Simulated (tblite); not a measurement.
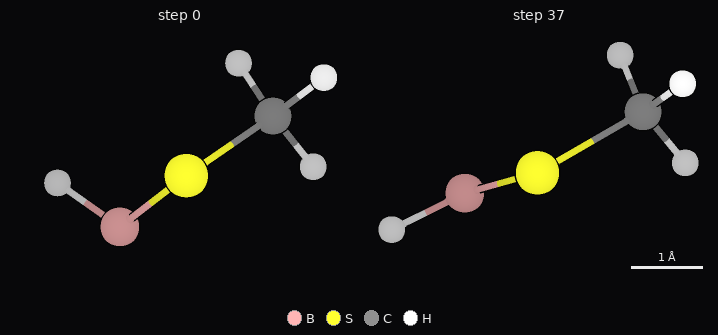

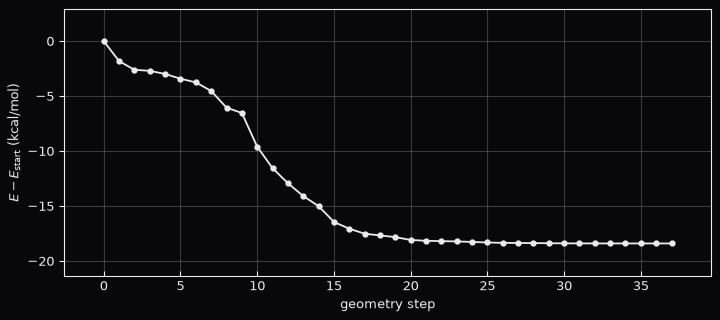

First and last geometry of a relaxation of CH$_{4}$BS (multiplicity 2), with the history of the run. A ball-and-stick model, seen from a free direction.

Level of theory: GFN2-xTB geometry optimisation, gas phase (tblite 0.8.0). 

Q: What do the curves and the structures tell?

A: It converged. The largest move after the best rigid fit is that of an H atom, 0.81 Å. Largest moves by element: H 0.81 Å, B 0.55 Å, S 0.35 Å, C 0.17 Å. Near-neighbour distances that change, for instance: B–S 1.892 → 1.699 Å, C–S 1.804 → 1.866 Å, C–H 1.121 → 1.084 Å, B–H 1.187 → 1.156 Å. Bond angles that change, for instance: B–S–C 94.5° → 105.6°, S–B–H 119.5° → 128.3°, H–C–H 107.8° → 110.7°. Among other motions, groups turn about B–S by about 90°. Over 37 geometry steps the energy falls by 18.4 kcal/mol. The run took 0.08 s on 1 thread of Arm Neoverse V2, on a shared host.

| step | E − E(0), kcal/mol |
| --- | --- |
| 0 | 0.00 |
| 1 | -1.82 |
| 2 | -2.61 |
| 3 | -2.70 |
| 4 | -2.99 |
| 5 | -3.42 |
| 6 | -3.75 |
| 7 | -4.53 |
| 8 | -6.05 |
| 9 | -6.54 |
| 10 | -9.61 |
| 11 | -11.55 |
| 13 | -14.09 |
| 14 | -15.01 |
| 16 | -17.06 |
| 17 | -17.52 |
| 19 | -17.83 |
| 20 | -18.08 |
| 21 | -18.16 |
| 23 | -18.22 |
| 24 | -18.26 |
| 26 | -18.35 |
| 27 | -18.36 |
| 28 | -18.37 |
| 30 | -18.39 |
| 31 | -18.40 |
| 33 | -18.40 |
| 34 | -18.40 |
| 36 | -18.40 |
| 37 | -18.40 |
